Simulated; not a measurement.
CaTa: geometry relaxation (part 1 of 2)

The run: geometry relaxation of CaTa (P6/mmm, 6 atoms in the cell). Method and program: DFT PBE, scalar-relativistic, plane waves, PAW, no spin polarisation.

The structure was built on a prototype by a generator; it need not be a known phase. It belongs to a series of runs on one base structure; here: CoSn type (P6/mmm, No. 191).

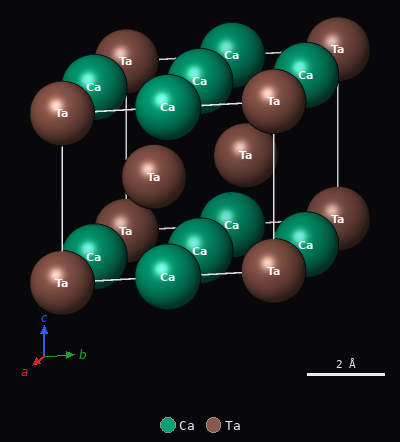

The starting structure (spheres-only view of the cell of the calculation, seen slightly off an axis).

**The input**
```yaml
crystal:
  lattice:
    - [5.687204963, 0.0, 0.0]
    - [-2.8436024815, 4.9252639745, 0.0]
    - [0.0, 0.0, 4.5885403678]
  atoms:
    - { symbol: Ca, position: [0.5, 0.0, 0.0] }
    - { symbol: Ca, position: [0.5, 0.5, 0.0] }
    - { symbol: Ca, position: [0.0, 0.5, 0.0] }
    - { symbol: Ta, position: [0.0, 0.0, 0.0] }
    - { symbol: Ta, position: [0.3333333333, 0.6666666667, 0.5] }
    - { symbol: Ta, position: [0.6666666667, 0.3333333333, 0.5] }
basis:
  ecutwfc: 420
kpoints:
  mp_grid: { grid: [6, 6, 4] }
hamiltonian:
  xc: pbe
scf:
  occupations: { method: gaussian, width: 0.1 }
  lower_state_search: "off"
output:
  forces: true
  stress: true
  eigenvalues: true
relax:
  adjacent_minimum: "off"
  f_tol: 0.04
  max_steps: 70
  cell: { stress_tol: 0.4 }
```

Run on 1 thread of Intel Xeon @ 2.50GHz (Skylake/Cascade Lake), 192 GiB of memory available, shared host.

Command:
```bash
dft run input.yaml --threads 1 --pin off --max-ram 2560MiB --backend cpu --events-out ev --progress --plain --runs-dir out
```

**Output**
```
Engine: dft, x86_64-unknown-linux-gnu
Pseudopotentials: kind: paw
Pseudopotential: Ca, paw, valence charge 10, recommended cutoff 420 eV (normal), Ca.paw
Pseudopotential: Ta, paw, valence charge 13, recommended cutoff 420 eV (normal), Ta.paw
Functional definition: PBE
  parameter kappa = 0.804
  parameter beta = 0.06672455060314922
  exchange = pbe_x(kappa = kappa, mu = beta*pi^2/3)
  correlation = pbe_c(beta = beta)
Crystal: 6 atoms, lattice volume = 128.530 Å³
Basis set: ecut = 420 eV, 2535 PW (Γ), exchange–correlation on 80×80×64 points (8 copies of the dense FFT grid, shifted against one another)
Bands: 42, of which v1, the nominal top of the filled ones, is band 35 counted from 1 (34 counted from 0)
Symmetry: 24 space group operations
Space group: P6/mmm (ITA 191), of the structure as read, at distance tolerance 5.0e-5 Å
k-points: 21 of 144
Non-local potential: Ca, projectors of the file, l = 0: 3, l = 1: 2, l = 2: 2
Non-local potential: Ta, projectors of the file, l = 0: 3, l = 1: 2, l = 2: 2, l = 3: 1
PAW form: soft (Blöchl's): semilocal exchange-correlation on the pseudo side does not see the compensation charge
PAW one-centre angular grid: Ca, 110 points (default); XC on 64 Gauss nodes
PAW one-centre angular grid: Ta, 590 points (default); XC on 64 Gauss nodes
Initial density: superposition of atomic densities (neutral atoms: chi_scale 0, normalization atom), corrected by the library's trained network
Initial wavefunctions: pseudopotential atomic-orbital guess
Functional: x = pbe(κ = 0.804, μ = 0.2195149727645171), c = pbe(β = 0.06672455060314922)
SCF iter   1: F=—  HF=-35232.122843 eV  |F-HF|=—  |Δ(HF+E_count)|=         —  Δρ=1.06e-2  dr2=1.72e-1  ethr=1.77e-3  ⟨swp⟩=8.4  Hψ=4045  notcnv=0
preconditioner: auto → Kerker (q_TF=auto, 2.460 Å⁻¹)  [metal: Δε(μ)=0.003 eV  Ē_g=2.438 eV  σ=0.100 eV  W_gap=0.02  n_scr=26 (ndim 8)  ℏωp=15.0 eV  f_vac=0.000  D(μ)=15.20/eV (n_scr^D=204)]
SCF iter   2: F=—  HF=-35232.106472 eV  |F-HF|=—  |Δ(HF+E_count)|=   1.64e-2  Δρ=4.65e-3  dr2=2.09e-2  ethr=2.49e-4  ⟨swp⟩=1.5  Hψ=1078  notcnv=0  defer=3
SCF iter   3: F=—  HF=-35232.106036 eV  |F-HF|=—  |Δ(HF+E_count)|=   4.35e-4  Δρ=1.44e-3  dr2=2.09e-3  ethr=3.02e-5  ⟨swp⟩=2.0  Hψ=987  notcnv=0  defer=3
SCF iter   4: F=—  HF=-35232.106412 eV  |F-HF|=—  |Δ(HF+E_count)|=   3.76e-4  Δρ=2.39e-4  dr2=8.37e-5  ethr=3.02e-6  ⟨swp⟩=2.1  Hψ=1086  notcnv=0  defer=3
SCF iter   5: F=—  HF=-35232.106439 eV  |F-HF|=—  |Δ(HF+E_count)|=   2.67e-5  Δρ=5.69e-5  dr2=5.90e-6  ethr=1.21e-7  ⟨swp⟩=2.0  Hψ=1093  notcnv=0  defer=4
SCF iter   6: F=—  HF=-35232.106441 eV  |F-HF|=—  |Δ(HF+E_count)|=   2.30e-6  Δρ=1.81e-5  dr2=9.34e-7  ethr=8.54e-9  ⟨swp⟩=2.0  Hψ=1030  notcnv=0  defer=4
SCF iter   7: F=—  HF=-35232.106441 eV  |F-HF|=—  |Δ(HF+E_count)|=   1.01e-7  Δρ=5.56e-6  dr2=1.09e-7  ethr=1.35e-9  ⟨swp⟩=2.0  Hψ=1017  notcnv=0  defer=4
SCF iter   8: F=-35232.106441 eV  HF=-35232.106441 eV  |F-HF|=3.34e-9  |Δ(HF+E_count)|=   1.19e-8  Δρ=2.08e-6  dr2=7.62e-9  ethr=1.45e-10  ⟨swp⟩=9.4  Hψ=3287  notcnv=0
SCF 1 converged in 8 iterations: F = -35232.106441 eV  dr2 = 7.62e-9
  greatest PAW one-centre occupation: 0.999 electrons in one spin orbital (limit 2), on the Ta atom at site 5 (counted from 0), in its partial waves of l = 0
relax step   1: F+E_penalty+E_count = -35232.10644098 eV  Δ(F+E_penalty+E_count) = +0.000e0 eV  max|allowed force component| = 1.638e-18 eV/Å  Δτ_max = 0.0000 Å  P = +16.773 GPa  Ω = 128.530 Å³  (8 SCF iters, dr2 threshold 1.00e-7 eV, accepted)
Crystal: 6 atoms, lattice volume = 142.553 Å³
Basis set: ecut = 420 eV, 2801 PW (Γ), exchange–correlation on 80×80×64 points (8 copies of the dense FFT grid, shifted against one another)
Initial density: handed on by an earlier stage of this run
Initial wavefunctions: those handed on with the density
iter 1 solved again at ethr=8.66e-4 eV; its pass at ethr=3.10e-3 eV (dr2=5.98e-1 eV) is discarded
SCF iter   1: F=—  HF=-35233.380845 eV  |F-HF|=—  |Δ(HF+E_count)|=         —  Δρ=1.00e-2  dr2=6.00e-1  ethr=8.66e-4  ⟨swp⟩=1.1  Hψ=4646  notcnv=0
preconditioner: auto → Kerker (q_TF=auto, 2.418 Å⁻¹)  [metal: Δε(μ)=0.006 eV  Ē_g=2.237 eV  σ=0.100 eV  W_gap=0.03  n_scr=26 (ndim 8)  ℏωp=14.3 eV  f_vac=0.000  D(μ)=17.63/eV (n_scr^D=276)]
SCF iter   2: F=—  HF=-35233.307086 eV  |F-HF|=—  |Δ(HF+E_count)|=   7.38e-2  Δρ=5.47e-3  dr2=1.91e-1  ethr=8.66e-4  ⟨swp⟩=2.0  Hψ=944  notcnv=0
SCF iter   3: F=—  HF=-35233.273990 eV  |F-HF|=—  |Δ(HF+E_count)|=   3.31e-2  Δρ=1.50e-3  dr2=1.47e-2  ethr=2.77e-4  ⟨swp⟩=2.0  Hψ=1023  notcnv=0  defer=1
SCF iter   4: F=—  HF=-35233.270593 eV  |F-HF|=—  |Δ(HF+E_count)|=   3.40e-3  Δρ=6.82e-4  dr2=1.65e-3  ethr=2.13e-5  ⟨swp⟩=2.0  Hψ=1052  notcnv=0  defer=1
SCF iter   5: F=—  HF=-35233.270404 eV  |F-HF|=—  |Δ(HF+E_count)|=   1.89e-4  Δρ=3.20e-4  dr2=4.14e-4  ethr=2.39e-6  ⟨swp⟩=2.0  Hψ=1083  notcnv=0  defer=1
SCF iter   6: F=—  HF=-35233.270375 eV  |F-HF|=—  |Δ(HF+E_count)|=   2.89e-5  Δρ=9.34e-5  dr2=1.78e-5  ethr=6.00e-7  ⟨swp⟩=2.0  Hψ=954  notcnv=0  defer=1
SCF iter   7: F=—  HF=-35233.270380 eV  |F-HF|=—  |Δ(HF+E_count)|=   4.96e-6  Δρ=2.68e-5  dr2=1.19e-6  ethr=2.58e-8  ⟨swp⟩=2.0  Hψ=1069  notcnv=0  defer=1
SCF iter   8: F=-35233.270380 eV  HF=-35233.270380 eV  |F-HF|=2.02e-8  |Δ(HF+E_count)|=   3.60e-7  Δρ=6.36e-6  dr2=6.87e-8  ethr=8.70e-10  ⟨swp⟩=7.4  Hψ=3363  notcnv=0
the search or the solves at the SCF's close seem to have found levels that the self-consistency loop had missed (the run counts 1). By its estimate they hold under 1e-12 electrons; where the run keeps them, the occupations were computed again with them
SCF 2 converged in 8 iterations: F = -35233.270380 eV  dr2 = 6.87e-8
relax step   2: F+E_penalty+E_count = -35233.27038034 eV  Δ(F+E_penalty+E_count) = -1.164e0 eV  max|allowed force component| = 3.084e-18 eV/Å  Δτ_max = 0.0000 Å  P = +8.686 GPa  Ω = 142.553 Å³  energy of the carried Pulay correction = -1.764e-3 eV  (8 SCF iters, dr2 threshold 6.00e-7 eV, accepted)
Crystal: 6 atoms, lattice volume = 157.827 Å³
Basis set: ecut = 420 eV, 3095 PW (Γ), exchange–correlation on 80×80×64 points (8 copies of the dense FFT grid, shifted against one another)
iter 1 solved again at ethr=7.08e-4 eV; its pass at ethr=3.10e-3 eV (dr2=4.89e-1 eV) is discarded
SCF iter   1: F=—  HF=-35233.934772 eV  |F-HF|=—  |Δ(HF+E_count)|=         —  Δρ=8.74e-3  dr2=5.02e-1  ethr=7.08e-4  ⟨swp⟩=1.0  Hψ=4201  notcnv=0
preconditioner: auto → Kerker (q_TF=auto, 2.377 Å⁻¹)  [metal: Δε(μ)=0.011 eV  Ē_g=2.068 eV  σ=0.100 eV  W_gap=0.06  n_scr=26 (ndim 8)  ℏωp=13.5 eV  f_vac=0.002  D(μ)=20.79/eV (n_scr^D=294)]
SCF iter   2: F=—  HF=-35233.866998 eV  |F-HF|=—  |Δ(HF+E_count)|=   6.78e-2  Δρ=4.80e-3  dr2=1.69e-1  ethr=7.08e-4  ⟨swp⟩=1.8  Hψ=995  notcnv=0
SCF iter   3: F=—  HF=-35233.840760 eV  |F-HF|=—  |Δ(HF+E_count)|=   2.62e-2  Δρ=1.46e-3  dr2=1.34e-2  ethr=2.44e-4  ⟨swp⟩=2.0  Hψ=1041  notcnv=0
SCF iter   4: F=—  HF=-35233.837945 eV  |F-HF|=—  |Δ(HF+E_count)|=   2.81e-3  Δρ=8.06e-4  dr2=3.26e-3  ethr=1.94e-5  ⟨swp⟩=2.0  Hψ=986  notcnv=0
SCF iter   5: F=—  HF=-35233.837516 eV  |F-HF|=—  |Δ(HF+E_count)|=   4.29e-4  Δρ=3.24e-4  dr2=4.91e-4  ethr=4.73e-6  ⟨swp⟩=2.0  Hψ=1026  notcnv=0
SCF iter   6: F=—  HF=-35233.837579 eV  |F-HF|=—  |Δ(HF+E_count)|=   6.33e-5  Δρ=1.03e-4  dr2=2.87e-5  ethr=7.11e-7  ⟨swp⟩=2.0  Hψ=938  notcnv=0
SCF iter   7: F=—  HF=-35233.837593 eV  |F-HF|=—  |Δ(HF+E_count)|=   1.40e-5  Δρ=2.64e-5  dr2=1.34e-6  ethr=4.16e-8  ⟨swp⟩=2.0  Hψ=1092  notcnv=0
SCF iter   8: F=-35233.837594 eV  HF=-35233.837594 eV  |F-HF|=3.40e-8  |Δ(HF+E_count)|=   7.41e-7  Δρ=8.37e-6  dr2=1.68e-7  ethr=8.70e-10  ⟨swp⟩=7.7  Hψ=3502  notcnv=0
SCF 3 converged in 8 iterations: F = -35233.837594 eV  dr2 = 1.68e-7
relax step   3: F+E_penalty+E_count = -35233.83759413 eV  Δ(F+E_penalty+E_count) = -5.672e-1 eV  max|allowed force component| = 3.180e-18 eV/Å  Δτ_max = 0.0000 Å  P = +2.940 GPa  Ω = 157.827 Å³  energy of the carried Pulay correction = -3.490e-3 eV  (8 SCF iters, dr2 threshold 6.00e-7 eV, accepted)
Crystal: 6 atoms, lattice volume = 171.953 Å³
Basis set: ecut = 420 eV, 3359 PW (Γ), exchange–correlation on 80×80×64 points (8 copies of the dense FFT grid, shifted against one another)
iter 1 solved again at ethr=5.51e-4 eV; its pass at ethr=3.10e-3 eV (dr2=3.80e-1 eV) is discarded
SCF iter   1: F=—  HF=-35234.010093 eV  |F-HF|=—  |Δ(HF+E_count)|=         —  Δρ=7.44e-3  dr2=3.99e-1  ethr=5.51e-4  ⟨swp⟩=1.0  Hψ=4016  notcnv=0
preconditioner: auto → Kerker (q_TF=auto, 2.343 Å⁻¹)  [metal: Δε(μ)=0.004 eV  Ē_g=1.943 eV  σ=0.100 eV  W_gap=0.02  n_scr=26 (ndim 8)  ℏωp=13.0 eV  f_vac=0.006  D(μ)=23.51/eV (n_scr^D=368)]
SCF iter   2: F=—  HF=-35233.956527 eV  |F-HF|=—  |Δ(HF+E_count)|=   5.36e-2  Δρ=4.01e-3  dr2=1.33e-1  ethr=5.51e-4  ⟨swp⟩=1.7  Hψ=931  notcnv=0
SCF iter   3: F=—  HF=-35233.938157 eV  |F-HF|=—  |Δ(HF+E_count)|=   1.84e-2  Δρ=1.28e-3  dr2=1.12e-2  ethr=1.93e-4  ⟨swp⟩=2.0  Hψ=1034  notcnv=0
SCF iter   4: F=—  HF=-35233.936185 eV  |F-HF|=—  |Δ(HF+E_count)|=   1.97e-3  Δρ=6.80e-4  dr2=2.90e-3  ethr=1.62e-5  ⟨swp⟩=1.9  Hψ=932  notcnv=0
SCF iter   5: F=—  HF=-35233.935776 eV  |F-HF|=—  |Δ(HF+E_count)|=   4.10e-4  Δρ=2.69e-4  dr2=4.07e-4  ethr=4.20e-6  ⟨swp⟩=2.0  Hψ=1047  notcnv=0
SCF iter   6: F=—  HF=-35233.936200 eV  |F-HF|=—  |Δ(HF+E_count)|=   4.25e-4  Δρ=9.63e-5  dr2=3.17e-5  ethr=5.89e-7  ⟨swp⟩=1.9  Hψ=952  notcnv=0
SCF iter   7: F=—  HF=-35233.936217 eV  |F-HF|=—  |Δ(HF+E_count)|=   1.67e-5  Δρ=2.92e-5  dr2=1.94e-6  ethr=4.60e-8  ⟨swp⟩=2.0  Hψ=1109  notcnv=0
SCF iter   8: F=-35233.936219 eV  HF=-35233.936219 eV  |F-HF|=1.32e-9  |Δ(HF+E_count)|=   1.63e-6  Δρ=9.01e-6  dr2=2.06e-7  ethr=8.70e-10  ⟨swp⟩=8.4  Hψ=3796  notcnv=0
SCF 4 converged in 8 iterations: F = -35233.936219 eV  dr2 = 2.06e-7
relax step   4: F+E_penalty+E_count = -35233.93621873 eV  Δ(F+E_penalty+E_count) = -9.862e-2 eV  max|allowed force component| = 1.638e-18 eV/Å  Δτ_max = 0.0000 Å  P = -0.662 GPa  Ω = 171.953 Å³  energy of the carried Pulay correction = -4.931e-3 eV  (8 SCF iters, dr2 threshold 6.00e-7 eV, accepted)
Crystal: 6 atoms, lattice volume = 169.186 Å³
Basis set: ecut = 420 eV, 3311 PW (Γ), exchange–correlation on 80×80×64 points (8 copies of the dense FFT grid, shifted against one another)
iter 1 solved again at ethr=1.55e-5 eV; its pass at ethr=3.10e-3 eV (dr2=1.07e-2 eV) is discarded
SCF iter   1: F=—  HF=-35233.946067 eV  |F-HF|=—  |Δ(HF+E_count)|=         —  Δρ=1.40e-3  dr2=1.38e-2  ethr=1.55e-5  ⟨swp⟩=2.0  Hψ=4156  notcnv=0
preconditioner: auto → Kerker (q_TF=auto, 2.349 Å⁻¹)  [metal: Δε(μ)=0.003 eV  Ē_g=1.988 eV  σ=0.100 eV  W_gap=0.02  n_scr=26 (ndim 8)  ℏωp=13.1 eV  f_vac=0.002  D(μ)=23.43/eV (n_scr^D=368)]
SCF iter   2: F=—  HF=-35233.944188 eV  |F-HF|=—  |Δ(HF+E_count)|=   1.88e-3  Δρ=7.15e-4  dr2=4.08e-3  ethr=1.55e-5  ⟨swp⟩=2.0  Hψ=1032  notcnv=0
SCF iter   3: F=—  HF=-35233.943581 eV  |F-HF|=—  |Δ(HF+E_count)|=   6.07e-4  Δρ=2.20e-4  dr2=3.91e-4  ethr=5.91e-6  ⟨swp⟩=2.0  Hψ=1014  notcnv=0
SCF iter   4: F=—  HF=-35233.943795 eV  |F-HF|=—  |Δ(HF+E_count)|=   2.14e-4  Δρ=1.11e-4  dr2=6.99e-5  ethr=5.66e-7  ⟨swp⟩=2.0  Hψ=1016  notcnv=0
SCF iter   5: F=—  HF=-35233.943783 eV  |F-HF|=—  |Δ(HF+E_count)|=   1.21e-5  Δρ=5.44e-5  dr2=1.61e-5  ethr=1.01e-7  ⟨swp⟩=2.0  Hψ=1062  notcnv=0
SCF iter   6: F=—  HF=-35233.943783 eV  |F-HF|=—  |Δ(HF+E_count)|=   8.90e-8  Δρ=1.78e-5  dr2=7.76e-7  ethr=2.33e-8  ⟨swp⟩=2.0  Hψ=998  notcnv=0
SCF iter   7: F=-35233.943784 eV  HF=-35233.943784 eV  |F-HF|=7.28e-10  |Δ(HF+E_count)|=   4.35e-7  Δρ=5.44e-6  dr2=6.48e-8  ethr=8.70e-10  ⟨swp⟩=6.1  Hψ=3707  notcnv=0
SCF 5 converged in 7 iterations: F = -35233.943784 eV  dr2 = 6.48e-8
relax step   5: F+E_penalty+E_count = -35233.94378388 eV  Δ(F+E_penalty+E_count) = -7.565e-3 eV  max|allowed force component| = 3.469e-18 eV/Å  Δτ_max = 0.0000 Å  P = -0.054 GPa  Ω = 169.186 Å³  energy of the carried Pulay correction = -4.659e-3 eV  (7 SCF iters, dr2 threshold 6.00e-7 eV, accepted)
Basis set: ecut = 420 eV, 3311 PW (Γ), exchange–correlation on 90×90×72 points (8 copies of the dense FFT grid, shifted against one another)
Initial wavefunctions: pseudopotential atomic-orbital guess (no wavefunctions were taken with the density)
iter 1 solved again at ethr=2.73e-6 eV; its pass at ethr=3.10e-3 eV (dr2=1.88e-3 eV) is discarded
SCF iter   1: F=—  HF=-35233.955307 eV  |F-HF|=—  |Δ(HF+E_count)|=         —  Δρ=5.80e-4  dr2=4.29e-5  ethr=2.73e-6  ⟨swp⟩=3.1  Hψ=5895  notcnv=0
preconditioner: auto → Kerker (q_TF=auto, 2.349 Å⁻¹)  [metal: Δε(μ)=0.010 eV  Ē_g=1.985 eV  σ=0.100 eV  W_gap=0.06  n_scr=26 (ndim 8)  ℏωp=13.1 eV  f_vac=0.002  D(μ)=23.36/eV (n_scr^D=368)]
SCF iter   2: F=—  HF=-35233.956760 eV  |F-HF|=—  |Δ(HF+E_count)|=   1.45e-3  Δρ=2.97e-4  dr2=1.13e-5  ethr=6.22e-8  ⟨swp⟩=2.0  Hψ=1043  notcnv=0
SCF iter   3: F=—  HF=-35233.957257 eV  |F-HF|=—  |Δ(HF+E_count)|=   4.97e-4  Δρ=6.65e-6  dr2=3.18e-8  ethr=1.63e-8  ⟨swp⟩=2.0  Hψ=1396  notcnv=0
SCF iter   4: F=—  HF=-35233.957384 eV  |F-HF|=—  |Δ(HF+E_count)|=   1.28e-4  Δρ=1.91e-6  dr2=5.70e-9  ethr=4.61e-11  ⟨swp⟩=3.3  Hψ=1803  notcnv=0
iter 5 did not close the SCF: its close was put off for the readings that it lacked (scf_convergence_deferred on its scf_iter line)
SCF iter   5: F=-35233.957384 eV  HF=-35233.957384 eV  |F-HF|=1.86e-9  |Δ(HF+E_count)|=   7.76e-9  Δρ=7.36e-7  dr2=2.66e-9  ethr=8.27e-12  ⟨swp⟩=2.0  Hψ=1061  notcnv=0
SCF iter   6: F=-35233.957384 eV  HF=-35233.957384 eV  |F-HF|=1.46e-11  |Δ(HF+E_count)|=  7.28e-12  Δρ=2.63e-7  dr2=2.40e-10  ethr=3.85e-12  ⟨swp⟩=3.5  Hψ=2735  notcnv=0
SCF 6 converged in 6 iterations: F = -35233.957384 eV  dr2 = 2.40e-10
relax step   6: F+E_penalty+E_count = -35233.95738425 eV  Δ(F+E_penalty+E_count) = -1.360e-2 eV  max|allowed force component| = 4.048e-18 eV/Å  Δτ_max = 0.0000 Å  P = +0.022 GPa  Ω = 169.186 Å³  stress off target by 2.79e-2 GPa  SCF on the basis re-selected at this cell (its energy is not comparable with the rows above)  (6 SCF iters)
```

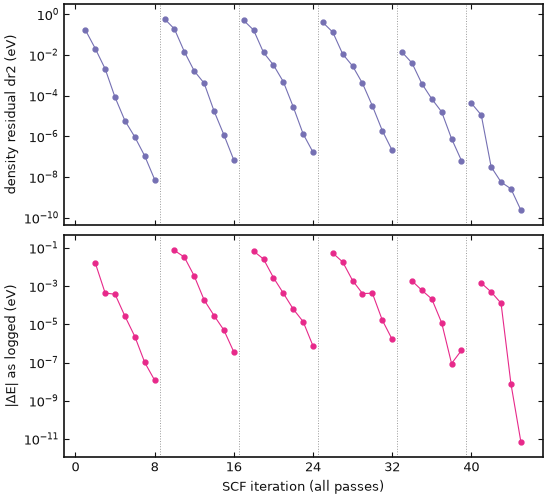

Convergence of the self-consistent field: density residual dr2 and size of the energy change against the SCF iteration. The dotted lines part the SCF passes of the relaxation: geometry steps, rejected trials and re-solves on a re-selected basis. The 6 passes take 6 to 8 iterations each, 45 in all.

Cost: the PBE cell relaxation behind this (6 atoms in its input) took 58 s of wall time on one thread of Intel Xeon Platinum 8259CL (Skylake/Cascade Lake). The machine was shared, and the program was a development build.
